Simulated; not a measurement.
```tsv
atom	x (Å)	y (Å)	z (Å)
Si	0.1540	-0.0425	0.1646
C	0.1927	-0.0651	2.0439
H	-0.6512	-0.6099	2.4950
H	1.1018	-0.5876	2.3838
H	0.2317	0.9495	2.4704
H	1.5610	-0.1069	-0.3461
H	-0.4546	1.2123	-0.3624
H	-0.5869	-1.2249	-0.3651
Br	-3.2089	0.5825	0.9849
H	-2.0265	0.5739	1.9044
```

Not at a stationary point (largest force 1.7 eV/Å).

The calculation used RKS PBE0-D4/def2-SVP.

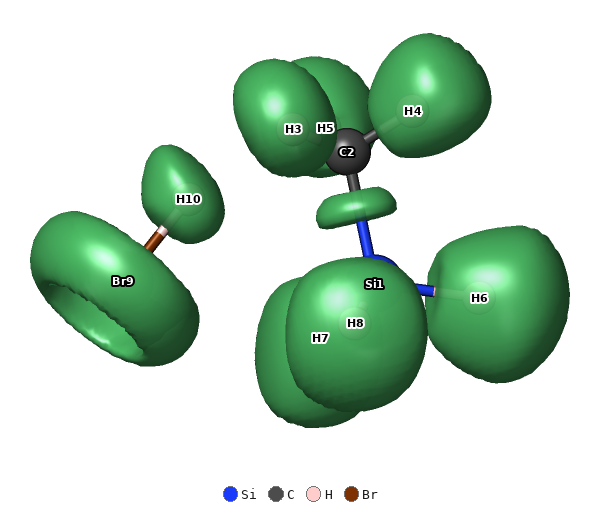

CH6Si···HBr. Isosurface of the ELF at 0.85 (green), seen at a tilt. Only the valence region is drawn (cores and ρ < 0.01 e/Å³ removed).

### Identify the bonds, lone pairs and shells in this picture.

The surface consists of one region between bonded C–Si atoms (shared pairs), seven regions around hydrogen nuclei and one ring or bowl of non-bonding electrons around Br.

Values along some short contacts:
C2···H10 (2.31 Å): the ELF dips to about 0.05 between them. C–Si (1.88 Å): the ELF peaks at about 0.95 between the atoms: localised, covalent bonding.

A run of the PBE0-D4/def2-SVP relaxation behind this (10 atoms in its input) took 21 s on 2 threads of Arm Neoverse V1, with a peak memory of 0.22 GiB. The host was shared, so the time is rough. The program was a development build.
